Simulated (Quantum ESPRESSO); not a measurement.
# Dipole at the next field: 2H-TaSSe, 1 layer

Method. Quantum ESPRESSO 7.5, PBE, GBRV ultrasoft; sawtooth field along the normal with dipole correction, ions clamped, threshold 1e-9 Ry; cell area 10.049 Å².

```
field (V/Å)  dipole (e Å a cell)
          0             −0.01397
        0.1              0.01555
        0.2              0.04507
```

To predict: What is the dipole at −0.2 V/Å, and what electrostatic thickness 4πα/A follows from the rows?

**Worked estimate.** The slope is (0.04507 − (−0.01397))/0.2 = 0.2952 e Å²/V, so 4πα/A = 180.95 × 0.2952/10.049 = 5.32 Å. Linear response gives p = −0.01397 + 0.2952 × (−0.2) = −0.07301 e Å; a parabola through the three rows gives −0.07301.

**The withheld run.** p = −0.07291 e Å. The line misses by 0.2 % of the induced dipole and the parabola by 0.2 %. The response is linear over this range.

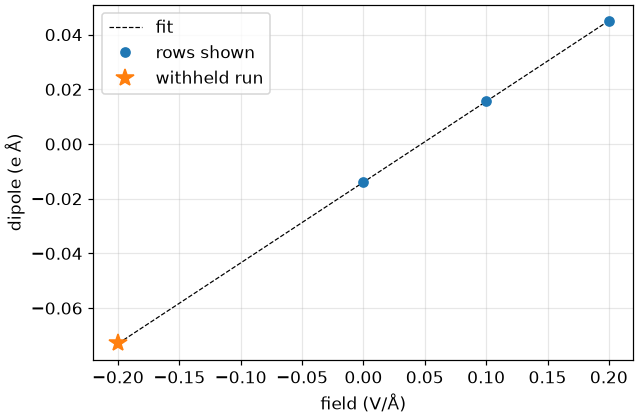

The rows shown, the fit and the withheld run.

Caveats: Electrons alone respond; local and semilocal functionals tend to overscreen.

Wall times in the study that this comes from, which may hold more runs than are used here (Quantum ESPRESSO's pw.x, SCF, PBE, TaSeS, 3 atoms, k-mesh 12×12×1, cutoff 40 Ry): 4 runs, 30 to 37 s each, on 4 MPI ranks of Intel Xeon Platinum 8488C (Sapphire Rapids), shared host.

[Logs are printed without paths, hosts, clocks, repeated set-up lines and the standing remarks that a program may print on its own settings, such as how far it seeks lower states.]
